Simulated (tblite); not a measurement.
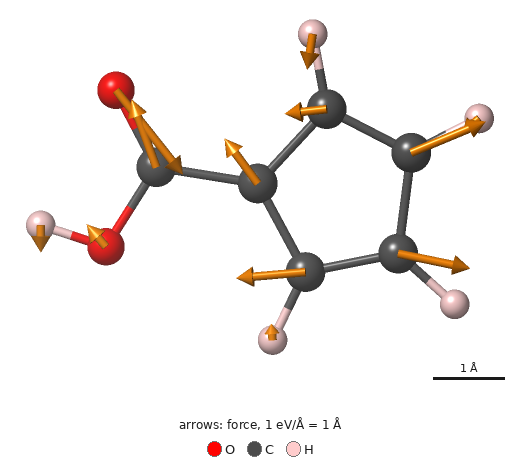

Starting geometry of C6H5O2 (multiplicity 2) with the computed forces as orange arrows. Style: ball-and-stick. Shown face on.

All numbers below come from tblite, GFN2-xTB geometry optimisation, gas phase. 

**Is this structure relaxed? If not, where do the atoms go?**

It isn't relaxed: the largest force vector, on an O atom, is 1.53 eV/Å. The final displacements follow the starting forces only in part (cosine between the two patterns 0.50). Over 21 geometry steps the energy falls by 2.88 kcal/mol. The atom that moves furthest after the best rigid fit is an H atom (0.073 Å). By element the largest moves are H 0.073 Å, C 0.072 Å, O 0.041 Å. Among the contacts that change: C–C 1.346 → 1.446 Å, C–C 1.449 → 1.380 Å, C–C 1.429 → 1.372 Å, C–C 1.350 → 1.397 Å. Among the angles between lasting bonds that change: C–O–H 104.4° → 109.3°, C–C–C 105.7° → 108.3°, C–C–H 124.3° → 126.9°. The run took 0.11 s on 1 thread of Arm Neoverse V2, with other jobs on the host.
